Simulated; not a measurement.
H₄O₂Si···H₂

Input

```
crystal:
  periodic: [false, false, false]
  atoms:
    - { symbol: Si, position_ang: [0.140184, -0.386793, -0.417306] }
    - { symbol: H, position_ang: [0.773743, 0.59928, 1.981315] }
    - { symbol: H, position_ang: [1.41345, 0.347604, -0.422639] }
    - { symbol: O, position_ang: [-1.018459, 0.745229, -0.109843] }
    - { symbol: H, position_ang: [-1.940371, 0.461925, -0.132184] }
    - { symbol: H, position_ang: [-0.126794, -1.030601, -1.734774] }
    - { symbol: O, position_ang: [0.213699, -1.627898, 0.697248] }
    - { symbol: H, position_ang: [-0.10444, -2.478613, 0.369172] }
    - { symbol: H, position_ang: [0.826489, -0.083332, 2.164612] }
basis:
  gaussian: { orbitals: "6-31G*" }
hamiltonian:
  xc: cam_b3lyp
relax:
  f_tol: 0.03
  max_steps: 50
output:
  orbitals: {}
```

Command:

```sh
dft run input.yaml --threads 2 --pin off --max-ram 3072MiB --backend cpu --events-out ev --progress --plain --runs-dir out
```

The fields are those of the relaxed geometry.

Level of theory: RKS CAM-B3LYP/6-31G*.

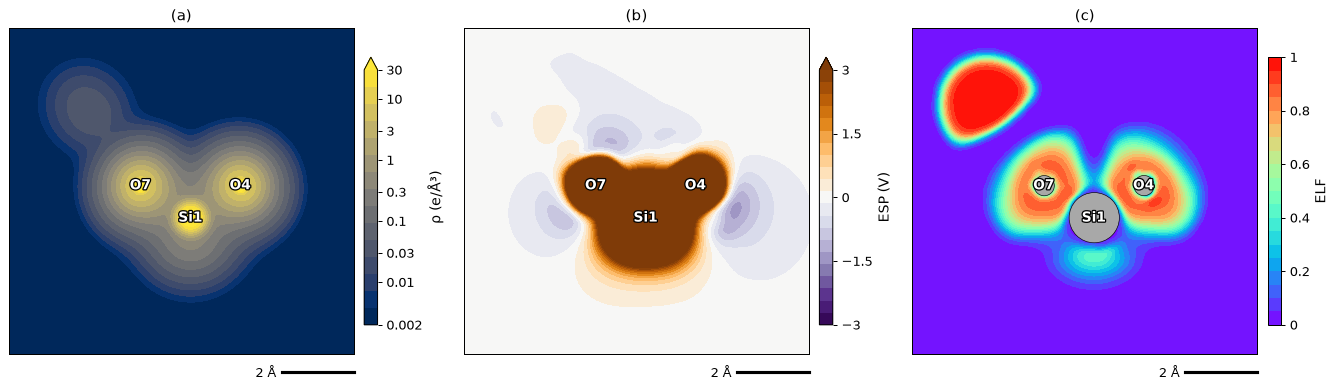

Figure 1. (a) total electron density; (b) molecular electrostatic potential; (c) electron localisation function on the plane of atoms O4, Si1 and O7. Grey discs cover the atomic cores in the ELF map.

Q: What do the fields say about this system?

A: Atoms in the plane: Si and O. Si–O (1.65 Å): the density is about 1.1 e/Å³ at the midpoint; the ELF peaks at about 0.85 between the atoms: a shared but strongly polarised pair. The ELF also peaks beside O7 and O4, away from the bonds: lone-pair regions. Outside the dense part of the complex the potential is most negative (−1.4 V) near O4.

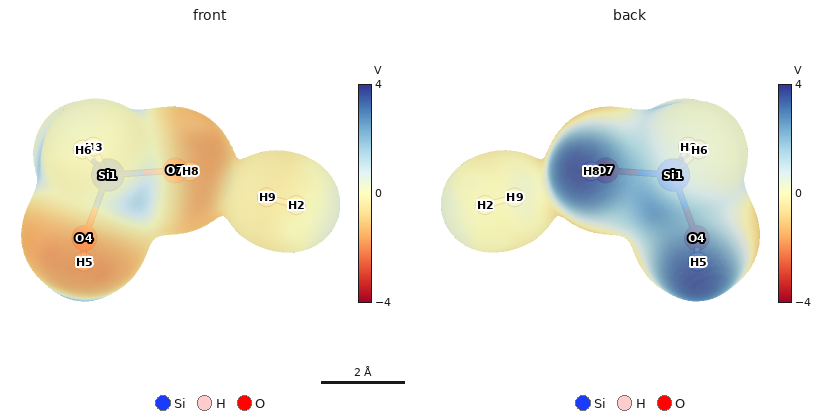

Figure 2. The molecular electrostatic potential painted on the density surface at 0.004 e/bohr³, seen from the front and from behind; the colour scale runs from red (negative) to blue (positive).

Q: Which sites attract a positive test charge, and which a negative one?

A: A positive charge is drawn to the negative regions and a negative charge to the positive ones. The most negative region (about −1.7 V) lies over O4, the most positive (about +3.6 V) over H5 and H8. O4 is a likely acceptor of a hydrogen bond.

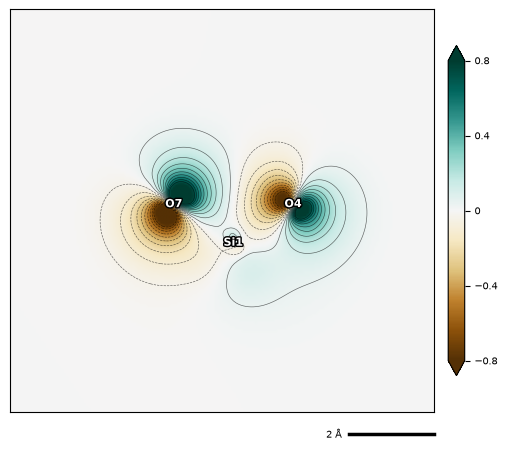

Figure 3. The HOMO−1 on the plane of atoms O4, Si1 and O7 (values in Å⁻³ᐟ²; the overall sign is arbitrary).

Q: Where does this orbital lie, and at what energy?

A: It lies mainly on O7 (about 50 %) and O4 (about 30 %); largely a combination of lone pairs on O7 and O4. Its energy is −10.47 eV.

Cost: the CAM-B3LYP/6-31G* relaxation behind this (9 atoms in its input) took 43 s of wall time on 2 threads of AMD EPYC 7R43 (Zen 3), with a peak memory of 0.14 GiB. The host was shared with other jobs. The program was a development build.
